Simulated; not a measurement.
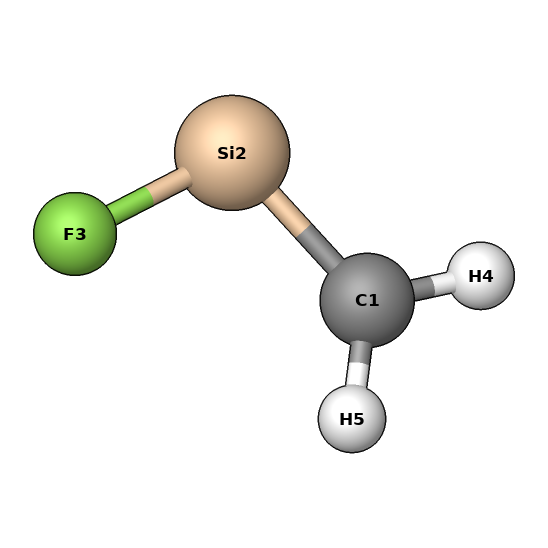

Numbered structure. State: charge −1, singlet. The geometry was computed by an optimisation with PBE0-D4/def2-TZVPD. No frequency run is at hand to confirm it as a minimum.

> What is the geometry at Si2?

Si2 has 2 neighbours (C1 at 1.75, F3 at 1.68 Å); the arrangement is bent.

> What is the geometry at C1?

C1 has 3 neighbours (Si2 at 1.75, H4 at 1.09, H5 at 1.09 Å); the arrangement is trigonal planar.

Timing: the PBE0-D4/def2-TZVPD run behind this (5 atoms in its input) took 13 s (wall time) on 2 threads of Arm Neoverse V2. The host was shared with other jobs. The program was a development build.
